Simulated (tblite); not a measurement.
# Geometry relaxation, with input and output: C$_{3}$H$_{6}$ClOSi

- system: C$_{3}$H$_{6}$ClOSi, multiplicity 2, SMILES C=C(Cl)[C](O)[SiH3]
- method: GFN2-xTB geometry optimisation, gas phase (tblite 0.8.0)

It belongs to a series of runs on one base structure; here: H added to O.

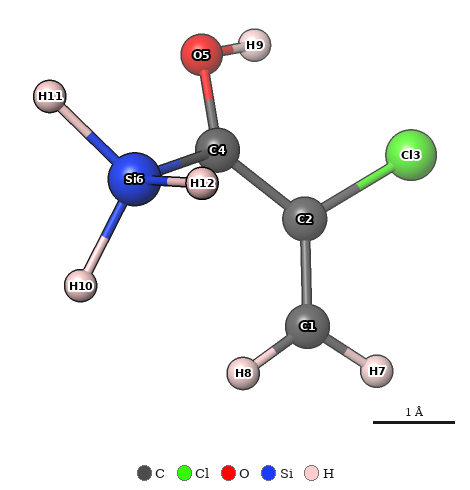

Figure 1. The starting structure (ball-and-stick view, seen at a tilt; atoms are numbered from 1 in the order of the input).

Input file
```
{"job": {"kind": "relax", "xc": "GFN2-xTB", "basis": "xTB"}, "charge": 0, "multiplicity": 2}
C     -1.645100    -0.852900    -0.302300
C     -1.026000     0.335800    -0.338300
Cl    -1.865900     1.675500    -1.030700
C      0.294200     0.619000     0.199700
O      0.535700     1.905300     0.646600
Si     1.660500    -0.597700     0.211900
H     -2.649600    -0.959300    -0.722900
H     -1.216900    -1.733900     0.150800
H     -0.234600     2.480600     0.513500
H      1.263100    -1.823500     0.961900
H      2.882000    -0.043800     0.855600
H      2.003800    -1.005800    -1.171900
```

The first line tells a small driver script what to run in tblite; the rest is the geometry in Å.

Launch command:
```bash
OMP_NUM_THREADS=1 python <driver script> task.json out
```

Output
```
step      E/eV     max force
  0    -537.34398    2.441
  1    -537.45286    0.510
  2    -537.46398    0.322
  3    -537.47251    0.281
  4    -537.48071    0.310
  5    -537.48923    0.362
  6    -537.49960    0.365
  7    -537.50905    0.289
  8    -537.51651    0.228
  9    -537.52296    0.279
 10    -537.53124    0.309
 11    -537.54078    0.275
 12    -537.54875    0.233
 13    -537.55394    0.198
 14    -537.55832    0.221
 15    -537.56357    0.275
 16    -537.57039    0.240
 17    -537.57695    0.215
 18    -537.58117    0.188
 19    -537.58390    0.144
 20    -537.58698    0.155
 21    -537.59104    0.178
 22    -537.59504    0.171
 23    -537.59808    0.129
 24    -537.60083    0.140
 25    -537.60441    0.164
 26    -537.60956    0.222
 27    -537.61560    0.219
 28    -537.62069    0.162
 29    -537.62389    0.122
 30    -537.62602    0.111
 31    -537.62799    0.118
 32    -537.62934    0.163
 33    -537.63061    0.088
 34    -537.63143    0.092
 35    -537.63227    0.094
 36    -537.63303    0.063
 37    -537.63363    0.065
 38    -537.63400    0.043
 39    -537.63439    0.056
 40    -537.63499    0.073
 41    -537.63573    0.079
 42    -537.63630    0.056
 43    -537.63652    0.023
 44    -537.63659    0.021
 45    -537.63664    0.018
 46    -537.63671    0.019
 47    -537.63678    0.019
 48    -537.63683    0.014
 49    -537.63684    0.009
```

Trajectory as extended XYZ (Å, eV, eV/Å), 18 of the 50 frames kept, from step=0 to step=49
```
12
Properties=species:S:1:pos:R:3:forces:R:3 step=0 energy=-537.34398
C    -1.6451   -0.8529   -0.3023   -0.6600  -0.4450  -0.3130
C    -1.0260    0.3358   -0.3383    1.4970  -0.2130   0.7760
Cl   -1.8659    1.6755   -1.0307   -0.3210   0.5830  -0.1060
C     0.2942    0.6190    0.1997   -1.8950   1.5390  -0.0260
O     0.5357    1.9053    0.6466    0.2000  -0.9950  -0.4020
Si    1.6605   -0.5977    0.2119    1.2060  -0.9230   0.2850
H    -2.6496   -0.9593   -0.7229    0.5390   0.0020   0.1860
H    -1.2169   -1.7339    0.1508    0.0450   0.2860  -0.0840
H    -0.2346    2.4806    0.5135   -0.0590  -0.1630  -0.1340
H     1.2631   -1.8235    0.9619    0.0540   0.2990  -0.1880
H     2.8820   -0.0438    0.8556   -0.4780  -0.0520  -0.1970
H     2.0038   -1.0058   -1.1719   -0.1270   0.0820   0.2020
12
Properties=species:S:1:pos:R:3:forces:R:3 step=3 energy=-537.47251
C    -1.6490   -0.8600   -0.3113    0.0170  -0.0240  -0.0990
C    -1.0013    0.3230   -0.3179   -0.1240   0.1770  -0.0040
Cl   -1.8798    1.6996   -1.0297   -0.0330   0.0680   0.1860
C     0.2632    0.6341    0.2057    0.0990  -0.1610   0.1430
O     0.5394    1.8892    0.6296    0.1990  -0.1200  -0.1580
Si    1.6819   -0.6161    0.2213   -0.1070   0.0450  -0.0100
H    -2.6365   -0.9593   -0.7218    0.0410  -0.0130  -0.0740
H    -1.2145   -1.7239    0.1482    0.0940  -0.0450   0.0370
H    -0.2300    2.4701    0.5075   -0.0490  -0.0500  -0.1260
H     1.2649   -1.8133    0.9557   -0.0170  -0.0240   0.0180
H     2.8650   -0.0420    0.8500   -0.0600   0.1160   0.0250
H     1.9979   -1.0021   -1.1633   -0.0610   0.0300   0.0630
12
Properties=species:S:1:pos:R:3:forces:R:3 step=6 energy=-537.49960
C    -1.6358   -0.8642   -0.3316   -0.0440   0.0560   0.0400
C    -1.0107    0.3327   -0.3017   -0.0610   0.0340  -0.0340
Cl   -1.8968    1.7324   -0.9906    0.1310  -0.1780   0.2910
C     0.2569    0.6074    0.2330   -0.2000   0.2310  -0.1100
O     0.5667    1.8740    0.5865    0.0480   0.0580   0.0050
Si    1.6754   -0.6202    0.2297   -0.0340  -0.0100   0.0300
H    -2.6227   -0.9632   -0.7381   -0.0160  -0.0710  -0.1020
H    -1.1973   -1.7186    0.1487    0.0390   0.0130  -0.0760
H    -0.2194    2.4421    0.4797    0.1180  -0.0420  -0.1150
H     1.2627   -1.8119    0.9555   -0.0400  -0.1890   0.1230
H     2.8401   -0.0170    0.8510    0.0500   0.1320   0.0820
H     1.9821   -0.9942   -1.1480    0.0080  -0.0350  -0.1340
12
Properties=species:S:1:pos:R:3:forces:R:3 step=9 energy=-537.52296
C    -1.6319   -0.8643   -0.3443   -0.0980  -0.0180   0.0690
C    -1.0266    0.3435   -0.2887    0.0860  -0.1580   0.0990
Cl   -1.9012    1.7451   -0.9188   -0.1220   0.0800   0.0830
C     0.2403    0.6026    0.2444    0.1910  -0.0370  -0.1160
O     0.5970    1.8672    0.5478   -0.0730   0.0370   0.0550
Si    1.6629   -0.6252    0.2423    0.0370  -0.0850   0.0500
H    -2.6112   -0.9767   -0.7666   -0.0060  -0.0730  -0.0570
H    -1.1769   -1.7110    0.1369   -0.0060   0.0170  -0.1430
H    -0.1959    2.4192    0.4383    0.0720   0.2550  -0.0860
H     1.2571   -1.8319    0.9696    0.0390   0.0020   0.0190
H     2.8196    0.0214    0.8611   -0.1120  -0.0120  -0.0080
H     1.9678   -0.9907   -1.1479   -0.0080  -0.0090   0.0360
12
Properties=species:S:1:pos:R:3:forces:R:3 step=12 energy=-537.54875
C    -1.6457   -0.8651   -0.3455    0.0780  -0.0280  -0.0300
C    -1.0323    0.3361   -0.2597   -0.0310   0.1780  -0.0230
Cl   -1.9246    1.7654   -0.8111   -0.1640   0.0420   0.0140
C     0.2479    0.6002    0.2325    0.0550  -0.0880   0.0310
O     0.6200    1.8656    0.5152   -0.0220  -0.0530   0.0090
Si    1.6552   -0.6461    0.2635    0.0250   0.0080  -0.0860
H    -2.6012   -1.0067   -0.8120   -0.0070   0.0520   0.0570
H    -1.1528   -1.7058    0.0951    0.0040  -0.2240  -0.0630
H    -0.1521    2.4412    0.3707    0.0460   0.1570  -0.0560
H     1.2576   -1.8600    0.9935    0.0740   0.1120  -0.0360
H     2.7782    0.0652    0.8745   -0.0620  -0.1190  -0.0030
H     1.9509   -0.9908   -1.1428    0.0040  -0.0370   0.1870
12
Properties=species:S:1:pos:R:3:forces:R:3 step=14 energy=-537.55832
C    -1.6449   -0.8664   -0.3472    0.1150  -0.0050  -0.0510
C    -1.0350    0.3397   -0.2499   -0.0850   0.0340  -0.0590
Cl   -1.9448    1.7760   -0.7744   -0.0710  -0.0750   0.0510
C     0.2525    0.5957    0.2291   -0.1930   0.1070   0.0160
O     0.6248    1.8630    0.5055    0.0360   0.0220   0.0070
Si    1.6551   -0.6536    0.2667   -0.0790   0.0900  -0.0040
H    -2.5975   -1.0133   -0.8227    0.0420   0.0930   0.1120
H    -1.1453   -1.7172    0.0747   -0.0260  -0.1020  -0.0980
H    -0.1324    2.4596    0.3443    0.0950  -0.0340  -0.0350
H     1.2632   -1.8614    0.9990    0.0440   0.0360   0.0090
H     2.7597    0.0713    0.8787    0.0670  -0.0720   0.0500
H     1.9460   -0.9939   -1.1296    0.0550  -0.0930   0.0010
12
Properties=species:S:1:pos:R:3:forces:R:3 step=17 energy=-537.57695
C    -1.6275   -0.8733   -0.3600   -0.0320  -0.0160  -0.0750
C    -1.0519    0.3515   -0.2421    0.0450  -0.2010   0.0510
Cl   -1.9958    1.7811   -0.7036   -0.0460  -0.0950   0.0280
C     0.2367    0.6031    0.2260   -0.0400   0.1120   0.0160
O     0.6386    1.8633    0.4912    0.0230   0.1030  -0.0390
Si    1.6389   -0.6485    0.2718   -0.0640   0.0750   0.0820
H    -2.5870   -1.0083   -0.8209   -0.0680   0.0500   0.0610
H    -1.1362   -1.7539    0.0199    0.0350   0.1760  -0.1180
H    -0.0835    2.4909    0.2926    0.0320  -0.1010   0.0070
H     1.2806   -1.8570    1.0110   -0.0400  -0.0240   0.0600
H     2.7401    0.0672    0.8950    0.1010  -0.0070   0.0480
H     1.9482   -1.0167   -1.1068    0.0550  -0.0700  -0.1210
12
Properties=species:S:1:pos:R:3:forces:R:3 step=20 energy=-537.58698
C    -1.6253   -0.8780   -0.3754   -0.0250   0.0410  -0.0430
C    -1.0574    0.3455   -0.2306    0.0110   0.1060   0.0260
Cl   -2.0298    1.7712   -0.6499   -0.0260  -0.0640   0.0140
C     0.2303    0.6152    0.2249    0.1130  -0.1020   0.0290
O     0.6516    1.8720    0.4761   -0.0080  -0.0300  -0.0660
Si    1.6267   -0.6426    0.2816    0.1240  -0.0720  -0.0340
H    -2.5922   -1.0033   -0.8187   -0.1150   0.0290   0.0290
H    -1.1218   -1.7581   -0.0269    0.1010   0.0030  -0.0640
H    -0.0540    2.5042    0.2578   -0.1100   0.0330   0.0010
H     1.2844   -1.8588    1.0268   -0.0550   0.0720   0.0110
H     2.7362    0.0674    0.9101    0.0080  -0.0410  -0.0130
H     1.9526   -1.0354   -1.1019   -0.0170   0.0240   0.1100
12
Properties=species:S:1:pos:R:3:forces:R:3 step=23 energy=-537.59808
C    -1.6246   -0.8760   -0.4025    0.0310   0.0350   0.0920
C    -1.0596    0.3446   -0.2124   -0.0370   0.0690  -0.0640
Cl   -2.0738    1.7481   -0.5924    0.0680   0.0690   0.0510
C     0.2358    0.6165    0.2292   -0.0310  -0.0320  -0.0970
O     0.6629    1.8804    0.4457   -0.0570  -0.0670  -0.0500
Si    1.6325   -0.6443    0.2909    0.0310  -0.0220   0.0150
H    -2.6171   -0.9876   -0.8029    0.1030   0.0100   0.0770
H    -1.0893   -1.7539   -0.0961    0.0000  -0.0570  -0.1060
H    -0.0406    2.5155    0.2238   -0.0900  -0.0420   0.0160
H     1.2768   -1.8461    1.0474   -0.0710   0.0180   0.0350
H     2.7402    0.0573    0.9257    0.0480  -0.0020  -0.0080
H     1.9580   -1.0551   -1.0825    0.0040   0.0210   0.0390
12
Properties=species:S:1:pos:R:3:forces:R:3 step=26 energy=-537.60956
C    -1.6178   -0.8688   -0.4108   -0.0030  -0.1170   0.0540
C    -1.0661    0.3544   -0.2064    0.0880  -0.2030  -0.0140
Cl   -2.0988    1.7463   -0.5316    0.0420   0.1610   0.0460
C     0.2382    0.6081    0.2168    0.0020   0.1260  -0.1210
O     0.6643    1.8759    0.4041    0.0120   0.1110   0.0180
Si    1.6427   -0.6493    0.3045   -0.1590   0.1020   0.0970
H    -2.6224   -0.9727   -0.7754    0.0200  -0.0500   0.0330
H    -1.0574   -1.7566   -0.1764   -0.0520   0.0630  -0.0860
H    -0.0500    2.5092    0.1980   -0.0050  -0.1310   0.0290
H     1.2531   -1.8304    1.0727   -0.0460  -0.0240   0.0540
H     2.7526    0.0501    0.9367    0.0370   0.0070  -0.0020
H     1.9628   -1.0669   -1.0582    0.0640  -0.0430  -0.1090
12
Properties=species:S:1:pos:R:3:forces:R:3 step=29 energy=-537.62389
C    -1.6147   -0.8710   -0.4143    0.0000  -0.0220  -0.0940
C    -1.0652    0.3498   -0.2004    0.0350   0.0030   0.0100
Cl   -2.1243    1.7539   -0.4306    0.0800   0.0020   0.0470
C     0.2488    0.6148    0.1774    0.0660   0.0350  -0.0030
O     0.6680    1.8846    0.3524    0.0600   0.0730   0.0160
Si    1.6409   -0.6489    0.3312   -0.0370   0.0050  -0.0660
H    -2.6327   -0.9635   -0.7352   -0.0620  -0.1030   0.0220
H    -1.0178   -1.7557   -0.3056   -0.0370  -0.0130   0.0130
H    -0.0655    2.4973    0.1613   -0.0350  -0.0030   0.0240
H     1.2134   -1.8131    1.1182    0.0060   0.0880  -0.0210
H     2.7724    0.0403    0.9529   -0.1020  -0.0440  -0.0360
H     1.9777   -1.0892   -1.0333    0.0240  -0.0200   0.0870
12
Properties=species:S:1:pos:R:3:forces:R:3 step=32 energy=-537.62934
C    -1.6137   -0.8742   -0.4240   -0.0160   0.1500  -0.0630
C    -1.0561    0.3442   -0.2027   -0.0250   0.0720  -0.0270
Cl   -2.1146    1.7549   -0.4056    0.0090  -0.0160   0.0370
C     0.2616    0.6269    0.1579   -0.0290  -0.0390   0.0250
O     0.6691    1.8996    0.3460   -0.0460  -0.0670  -0.0450
Si    1.6356   -0.6450    0.3296    0.0470  -0.0270  -0.0290
H    -2.6445   -0.9736   -0.7106    0.0490  -0.0200   0.0300
H    -1.0163   -1.7574   -0.3441    0.0500  -0.1150   0.0360
H    -0.0825    2.4937    0.1650   -0.0010   0.0640   0.0340
H     1.1993   -1.7923    1.1291   -0.0330   0.0240   0.0060
H     2.7722    0.0240    0.9514   -0.0240   0.0290   0.0150
H     1.9911   -1.1015   -1.0180    0.0200  -0.0540  -0.0210
12
Properties=species:S:1:pos:R:3:forces:R:3 step=35 energy=-537.63227
C    -1.6071   -0.8697   -0.4381    0.0120  -0.0700  -0.0060
C    -1.0594    0.3496   -0.2000    0.0200  -0.0480  -0.0100
Cl   -2.1219    1.7567   -0.3665   -0.0260   0.0100   0.0120
C     0.2603    0.6249    0.1555   -0.0060  -0.0100  -0.0280
O     0.6726    1.8973    0.3252   -0.0040   0.0290   0.0060
Si    1.6347   -0.6472    0.3314   -0.0050   0.0000  -0.0080
H    -2.6419   -0.9788   -0.7027    0.0150   0.0030   0.0000
H    -1.0075   -1.7600   -0.3709   -0.0220   0.0900   0.0150
H    -0.0781    2.4968    0.1528    0.0210   0.0160   0.0330
H     1.1899   -1.7839    1.1395   -0.0330   0.0020   0.0110
H     2.7642    0.0279    0.9572    0.0020   0.0350   0.0160
H     1.9953   -1.1142   -1.0095    0.0270  -0.0570  -0.0410
12
Properties=species:S:1:pos:R:3:forces:R:3 step=37 energy=-537.63363
C    -1.6036   -0.8690   -0.4497   -0.0230  -0.0540   0.0280
C    -1.0587    0.3483   -0.1998    0.0080  -0.0060  -0.0030
Cl   -2.1269    1.7548   -0.3326   -0.0420   0.0040  -0.0030
C     0.2629    0.6264    0.1462    0.0060  -0.0130  -0.0460
O     0.6731    1.9001    0.3104    0.0340   0.0320   0.0250
Si    1.6346   -0.6487    0.3319    0.0000  -0.0020  -0.0220
H    -2.6430   -0.9836   -0.6915    0.0020   0.0190  -0.0190
H    -1.0004   -1.7555   -0.3983    0.0240   0.0300   0.0090
H    -0.0780    2.5023    0.1482    0.0150  -0.0180   0.0270
H     1.1763   -1.7745    1.1513   -0.0160   0.0220  -0.0170
H     2.7609    0.0298    0.9631   -0.0140   0.0170  -0.0040
H     2.0039   -1.1311   -1.0051    0.0070  -0.0310   0.0240
12
Properties=species:S:1:pos:R:3:forces:R:3 step=40 energy=-537.63499
C    -1.6034   -0.8716   -0.4522    0.0080   0.0680   0.0250
C    -1.0572    0.3459   -0.2027   -0.0140   0.0540  -0.0010
Cl   -2.1353    1.7502   -0.3119   -0.0100  -0.0220  -0.0020
C     0.2672    0.6297    0.1296    0.0040   0.0120  -0.0110
O     0.6744    1.9047    0.3064    0.0090  -0.0540  -0.0110
Si    1.6355   -0.6489    0.3280   -0.0040   0.0170   0.0010
H    -2.6450   -0.9841   -0.6825   -0.0090  -0.0020  -0.0190
H    -0.9929   -1.7509   -0.4184    0.0440  -0.0570   0.0100
H    -0.0779    2.5074    0.1533    0.0030  -0.0270   0.0260
H     1.1631   -1.7622    1.1571   -0.0100   0.0170  -0.0220
H     2.7584    0.0303    0.9664   -0.0210   0.0100  -0.0200
H     2.0141   -1.1510   -0.9991    0.0000  -0.0180   0.0230
12
Properties=species:S:1:pos:R:3:forces:R:3 step=43 energy=-537.63652
C    -1.6008   -0.8701   -0.4495    0.0090   0.0120  -0.0110
C    -1.0582    0.3503   -0.2078    0.0040   0.0000   0.0150
Cl   -2.1403    1.7494   -0.3044   -0.0040   0.0070  -0.0080
C     0.2688    0.6293    0.1157    0.0020   0.0110   0.0060
O     0.6796    1.9003    0.3045   -0.0030   0.0040  -0.0150
Si    1.6350   -0.6477    0.3200   -0.0130   0.0030   0.0160
H    -2.6410   -0.9872   -0.6844   -0.0060  -0.0080  -0.0030
H    -0.9848   -1.7474   -0.4128    0.0050  -0.0140   0.0010
H    -0.0760    2.5026    0.1709    0.0010   0.0040   0.0160
H     1.1493   -1.7501    1.1527   -0.0060  -0.0200   0.0100
H     2.7478    0.0410    0.9635    0.0040   0.0080  -0.0190
H     2.0217   -1.1711   -0.9944    0.0070  -0.0070  -0.0080
12
Properties=species:S:1:pos:R:3:forces:R:3 step=46 energy=-537.63671
C    -1.6003   -0.8692   -0.4497   -0.0030  -0.0190   0.0000
C    -1.0581    0.3510   -0.2066   -0.0070  -0.0010  -0.0010
Cl   -2.1381    1.7514   -0.3104   -0.0050   0.0040  -0.0050
C     0.2685    0.6293    0.1182   -0.0030  -0.0030   0.0000
O     0.6802    1.8997    0.3045    0.0070   0.0150   0.0010
Si    1.6338   -0.6482    0.3204    0.0020  -0.0160  -0.0070
H    -2.6400   -0.9890   -0.6879    0.0100   0.0070   0.0010
H    -0.9856   -1.7478   -0.4047    0.0000   0.0040  -0.0050
H    -0.0764    2.5015    0.1754   -0.0040   0.0140   0.0080
H     1.1495   -1.7536    1.1513    0.0010  -0.0050   0.0040
H     2.7467    0.0442    0.9596    0.0040   0.0010  -0.0120
H     2.0210   -1.1700   -0.9962   -0.0020   0.0000   0.0160
12
Properties=species:S:1:pos:R:3:forces:R:3 step=49 energy=-537.63684
C    -1.5995   -0.8699   -0.4490   -0.0010   0.0020   0.0040
C    -1.0580    0.3511   -0.2072    0.0020   0.0020  -0.0090
Cl   -2.1387    1.7512   -0.3168    0.0030  -0.0050   0.0020
C     0.2687    0.6307    0.1167   -0.0030  -0.0010   0.0070
O     0.6795    1.9015    0.3060   -0.0020  -0.0030   0.0000
Si    1.6333   -0.6490    0.3193   -0.0020   0.0010   0.0000
H    -2.6393   -0.9883   -0.6869    0.0040  -0.0010  -0.0030
H    -0.9858   -1.7489   -0.4024    0.0010   0.0040  -0.0040
H    -0.0780    2.5038    0.1835    0.0010   0.0010   0.0010
H     1.1481   -1.7540    1.1510    0.0040   0.0030   0.0020
H     2.7480    0.0441    0.9549    0.0000  -0.0010  -0.0070
H     2.0230   -1.1731   -0.9951   -0.0070  -0.0020   0.0050
```

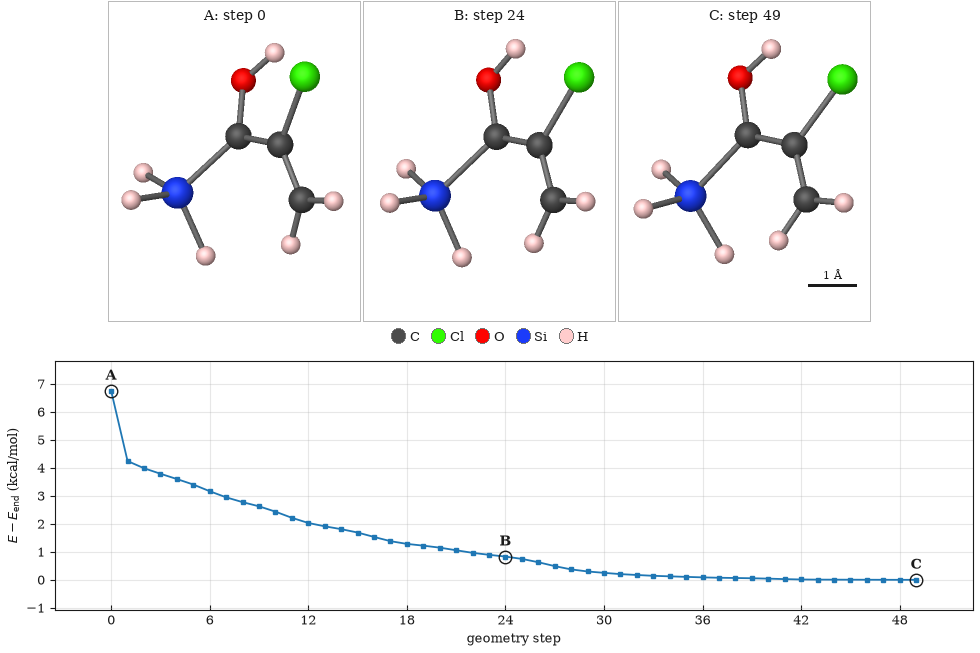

Figure 2. Frames of the relaxation (ball-and-stick view, seen at a tilt) above the curves, on which the letters mark them (steps are counted from 0).

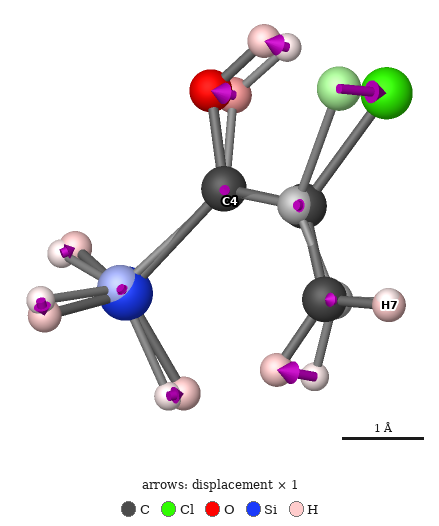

Figure 3. Start (faint) and end (solid) with the displacements as pink arrows, at true length (ball-and-stick view, seen at a tilt). The two geometries are laid on each other by the best rigid fit. The largest move after the best rigid fit is that of Cl3, 0.78 Å. Largest moves by element: Cl 0.78 Å, H 0.61 Å, O 0.36 Å, C 0.16 Å, Si 0.12 Å. Distances before and after: C2–C4 1.453 → 1.394 Å, C4–Si6 1.830 → 1.882 Å, C2–Cl3 1.726 → 1.772 Å, C4–O5 1.383 → 1.349 Å. Among the angles that change: C4–Si6–H11 111.6° → 106.1°, O5–C4–Si6 119.1° → 113.9°, H10–Si6–H11 107.9° → 111.3°. Over 49 geometry steps the energy falls by 6.75 kcal/mol. Largest force component: 1.9 eV/Å at the start, 0.009 eV/Å at the end. (Atoms are counted from 1 in the order of the input.)

Key numbers

- outcome: converged
- total energy: −537.6368 eV
- hardware: 1 CPU thread, shared host
- peak memory: 0.18 GiB

Timing: the GFN2-xTB geometry optimisation behind this (12 atoms in its input) needed 0.25 s on one thread of Arm Neoverse V2. The machine was shared, so the time is rough.
